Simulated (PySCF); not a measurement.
**C₅H₃F₂N: geometry relaxation**

- system: C₅H₃F₂N (2,4-Difluoropyridine), SMILES Fc1ccnc(F)c1
- method: PBE0-D3(BJ)/def2-SVP geometry optimisation, gas phase (PySCF 2.14.0)

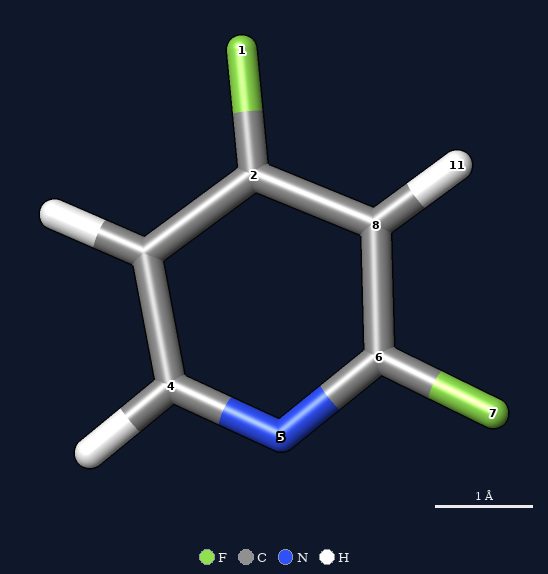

Figure 1. The input geometry (stick view, seen at a tilt; atoms are numbered from 1 in the order of the input). Bond lengths as drawn: C–C 1.38 to 1.40 Å, C–F 1.31 to 1.35 Å, C–H 1.06 to 1.10 Å and C–N 1.29 to 1.32 Å.

### Results in brief

| quantity | value |
| --- | --- |
| outcome | converged |
| total energy | −445.970739 hartree |
| dipole moment | 1.98 D |
| point group | Cs |
| hardware | 1 CPU thread, shared host |
| wall time | 2.1 min |
| peak memory | 0.5 GiB |

### The input
```
{"job": {"xc": "PBE0", "basis": "def2-SVP", "d3": "d3bj", "grid": 1, "shake": 0.01, "kind": "geom"}, "charge": 0, "multiplicity": 1}
F     -0.992750     2.248270     0.129040
C     -0.481770     1.044380     0.054050
C     -1.325160    -0.063910    -0.028660
C     -0.659790    -1.299290    -0.091910
N      0.616410    -1.473190    -0.095670
C      1.366030    -0.389450    -0.014440
F      2.697800    -0.602010    -0.011250
C      0.915420     0.916040     0.057310
H     -2.378150     0.054150    -0.005430
H     -1.276290    -2.212990    -0.139010
H      1.556360     1.752170     0.130300
```

The first line tells a small driver script what to run in PySCF; the rest is the geometry in Å.

Command:
```bash
OMP_NUM_THREADS=1 python <driver script> task.json out
```

### What the program printed
```
step   0  E = -445.96567475  max force = 0.058230
step   1  E = -445.97032699  max force = 0.014788
step   2  E = -445.97052282  max force = 0.006559
step   3  E = -445.97066514  max force = 0.003570
step   4  E = -445.97071100  max force = 0.001553
step   5  E = -445.97071715  max force = 0.002402
step   6  E = -445.97073740  max force = 0.000485
step   7  E = -445.97073896  max force = 0.000257
optimisation converged
```

### Trajectory as extended XYZ (Å, eV, eV/Å), 8 frames, from step=0 to step=7
```
11
Properties=species:S:1:pos:R:3:forces:R:3 step=0 energy=-12135.34413
F    -0.9928    2.2483    0.1290   -0.2722   0.5854   0.0302
C    -0.4818    1.0444    0.0541    0.3140  -0.4267  -0.0815
C    -1.3252   -0.0639   -0.0287    2.0757   0.0826   0.1222
C    -0.6598   -1.2993   -0.0919   -2.9943  -0.1726  -0.0461
N     0.6164   -1.4732   -0.0957    2.3621   0.3736   0.0990
C     1.3660   -0.3895   -0.0144    1.2847  -0.6080  -0.1080
F     2.6978   -0.6020   -0.0112   -0.9894   0.2035   0.0083
C     0.9154    0.9160    0.0573   -1.5174  -1.1989  -0.0352
H    -2.3782    0.0541   -0.0054   -1.1655  -0.0002  -0.0344
H    -1.2763   -2.2130   -0.1390    0.0796   0.1409  -0.0212
H     1.5564    1.7522    0.1303    0.8227   1.0205   0.0668
11
Properties=species:S:1:pos:R:3:forces:R:3 step=1 energy=-12135.47072
F    -1.0329    2.6845    0.0492    0.0530  -0.1546  -0.0113
C    -0.5044    1.4723   -0.0408    0.0248   0.0705  -0.0011
C    -1.3317    0.3517   -0.0687   -0.5622   0.1034   0.0094
C    -0.7260   -0.8903   -0.1581    0.7604  -0.0243   0.0822
N     0.6087   -1.0560   -0.2137   -0.5204  -0.1144  -0.0843
C     1.3495    0.0188   -0.2012   -0.3011   0.1818  -0.0721
F     2.6520   -0.1481   -0.3037    0.2280  -0.0802   0.0587
C     0.8693    1.3281   -0.1111    0.2424   0.2529   0.1011
H    -2.4231    0.4631   -0.0184    0.2632  -0.0157  -0.0154
H    -1.3265   -1.8030   -0.1756   -0.0450  -0.0407  -0.0039
H     1.5450    2.1908   -0.0745   -0.1431  -0.1787  -0.0632
11
Properties=species:S:1:pos:R:3:forces:R:3 step=2 energy=-12135.47605
F    -1.0383    2.6743    0.0488    0.0956   0.0756   0.0016
C    -0.5010    1.4688   -0.0418   -0.2424   0.0782   0.0000
C    -1.3432    0.3567   -0.0622    0.2588   0.0111   0.0042
C    -0.7178   -0.8789   -0.1534    0.0378  -0.3051  -0.0735
N     0.6060   -1.0558   -0.2338   -0.3373   0.1010   0.0285
C     1.3461    0.0203   -0.2150    0.0957   0.0588   0.0886
F     2.6522   -0.1689   -0.2829    0.0763   0.0871  -0.0408
C     0.8749    1.3319   -0.1145    0.0300  -0.0737   0.0001
H    -2.4273    0.4671   -0.0069    0.0527  -0.0023   0.0098
H    -1.3186   -1.7936   -0.1696   -0.0432  -0.0119   0.0069
H     1.5471    2.1899   -0.0856   -0.0240  -0.0189  -0.0255
11
Properties=species:S:1:pos:R:3:forces:R:3 step=3 energy=-12135.47992
F    -1.0200    2.6878    0.0476   -0.0791  -0.0302  -0.0006
C    -0.5034    1.4739   -0.0405    0.0181  -0.0680  -0.0091
C    -1.3349    0.3535   -0.0580    0.0169   0.0945   0.0194
C    -0.7228   -0.8907   -0.1530    0.0458   0.0459  -0.0651
N     0.5977   -1.0560   -0.2374    0.0444   0.0240   0.0463
C     1.3410    0.0211   -0.2136    0.0649   0.0181   0.0491
F     2.6509   -0.1590   -0.2812   -0.0505  -0.0067  -0.0395
C     0.8717    1.3324   -0.1145   -0.0004  -0.1836  -0.0232
H    -2.4150    0.4651    0.0007   -0.1097   0.0080   0.0173
H    -1.3287   -1.8037   -0.1698   -0.0016   0.0381   0.0068
H     1.5431    2.1876   -0.0971    0.0510   0.0600  -0.0014
11
Properties=species:S:1:pos:R:3:forces:R:3 step=4 energy=-12135.48117
F    -1.0260    2.6826    0.0460    0.0175   0.0091  -0.0011
C    -0.5021    1.4713   -0.0396   -0.0233  -0.0107   0.0054
C    -1.3380    0.3565   -0.0562    0.0334   0.0070  -0.0091
C    -0.7228   -0.8858   -0.1536    0.0389  -0.0277   0.0305
N     0.5985   -1.0563   -0.2273    0.0364  -0.0160  -0.0028
C     1.3465    0.0172   -0.2065   -0.0536   0.0799  -0.0613
F     2.6552   -0.1563   -0.2949   -0.0499  -0.0719   0.0232
C     0.8738    1.3265   -0.1142    0.0026   0.0172   0.0180
H    -2.4205    0.4693    0.0030   -0.0078  -0.0017   0.0002
H    -1.3307   -1.7966   -0.1711   -0.0003   0.0016  -0.0003
H     1.5460    2.1835   -0.1023    0.0060   0.0133  -0.0026
11
Properties=species:S:1:pos:R:3:forces:R:3 step=5 energy=-12135.48134
F    -1.0273    2.6834    0.0463    0.0247   0.0028   0.0004
C    -0.5009    1.4731   -0.0396   -0.0204   0.0061   0.0007
C    -1.3351    0.3574   -0.0548   -0.0492  -0.0067  -0.0027
C    -0.7222   -0.8863   -0.1511    0.0472   0.0037   0.0279
N     0.5991   -1.0557   -0.2262   -0.1235  -0.0139  -0.0110
C     1.3432    0.0196   -0.2100    0.0553  -0.0437  -0.0315
F     2.6486   -0.1713   -0.2985    0.0409   0.0683   0.0140
C     0.8753    1.3303   -0.1164    0.0166   0.0086   0.0066
H    -2.4186    0.4700    0.0057    0.0278   0.0003  -0.0014
H    -1.3309   -1.7962   -0.1670   -0.0044  -0.0065   0.0024
H     1.5488    2.1877   -0.1053   -0.0148  -0.0189  -0.0053
11
Properties=species:S:1:pos:R:3:forces:R:3 step=6 energy=-12135.48189
F    -1.0227    2.6852    0.0463   -0.0012  -0.0034   0.0005
C    -0.5014    1.4728   -0.0397    0.0027  -0.0040  -0.0015
C    -1.3367    0.3576   -0.0541   -0.0068   0.0141  -0.0010
C    -0.7227   -0.8858   -0.1501    0.0073  -0.0112   0.0185
N     0.5977   -1.0568   -0.2270   -0.0250  -0.0009  -0.0121
C     1.3438    0.0179   -0.2117    0.0130   0.0047  -0.0115
F     2.6507   -0.1662   -0.2984    0.0013   0.0068   0.0056
C     0.8745    1.3280   -0.1174    0.0102  -0.0010   0.0020
H    -2.4195    0.4703    0.0070    0.0052  -0.0015   0.0008
H    -1.3317   -1.7958   -0.1653   -0.0037  -0.0012   0.0036
H     1.5478    2.1849   -0.1064   -0.0030  -0.0025  -0.0048
11
Properties=species:S:1:pos:R:3:forces:R:3 step=7 energy=-12135.48193
F    -1.0207    2.6853    0.0460    0.0051   0.0082  -0.0008
C    -0.4996    1.4729   -0.0405   -0.0088   0.0002   0.0002
C    -1.3364    0.3591   -0.0513    0.0015  -0.0058   0.0036
C    -0.7246   -0.8857   -0.1464    0.0025   0.0112  -0.0060
N     0.5951   -1.0571   -0.2292    0.0132  -0.0036   0.0019
C     1.3434    0.0166   -0.2159   -0.0014  -0.0037   0.0103
F     2.6502   -0.1683   -0.3009   -0.0044  -0.0068  -0.0088
C     0.8762    1.3273   -0.1206   -0.0082  -0.0035  -0.0054
H    -2.4188    0.4732    0.0121   -0.0018   0.0024   0.0041
H    -1.3349   -1.7949   -0.1586    0.0016   0.0006   0.0042
H     1.5500    2.1835   -0.1113    0.0008   0.0008  -0.0035
```

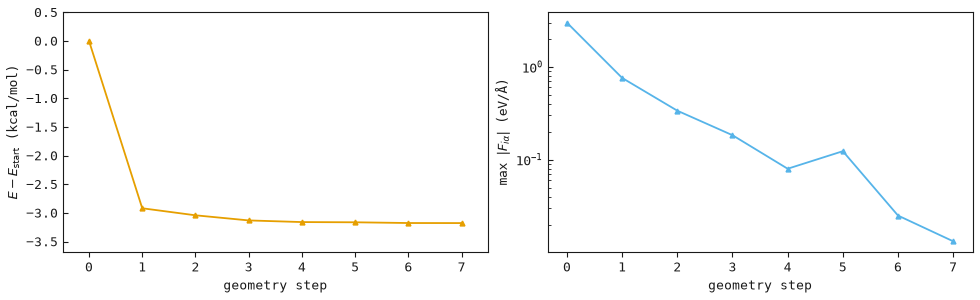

Figure 2. Progress of the relaxation, step by step (steps are counted from 0).

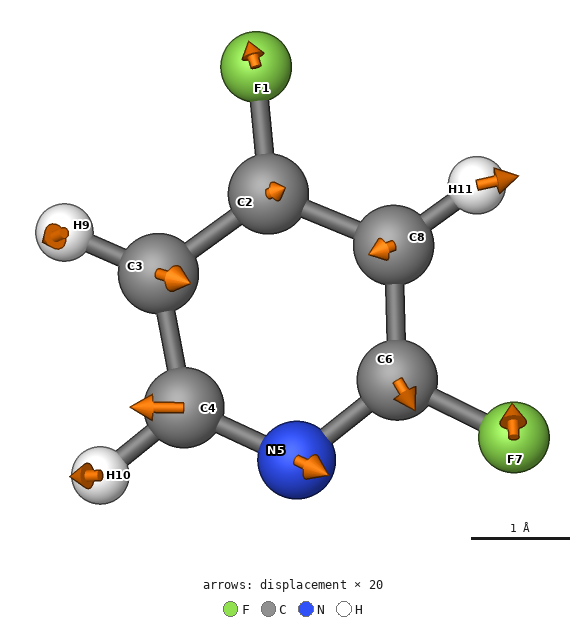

Figure 3. The starting structure with the displacements as orange arrows, magnified 20 times (ball-and-stick view, seen on its broad side). The two geometries are laid on each other by the best rigid fit. Over 7 geometry steps the energy falls by 3.18 kcal/mol. Largest force component: 3 eV/Å at the start, 0.013 eV/Å at the end. The atom that moves furthest after the best rigid fit is C4 (0.028 Å). By element the largest moves are C 0.028 Å, H 0.023 Å, N 0.022 Å, F 0.021 Å. Distances before and after: C4–N5 1.288 → 1.333 Å, C3–H9 1.060 → 1.090 Å, C6–F7 1.349 → 1.323 Å, F1–C2 1.310 → 1.322 Å. Among the angles that change: C4–C3–H9 124.7° → 122.3°, C2–C3–C4 114.5° → 116.9°, C3–C4–N5 126.0° → 123.7°. (Atoms are counted from 1 in the order of the input.)

Hardware used: one thread of Intel Xeon at 2.5 GHz. The machine was shared with other jobs.
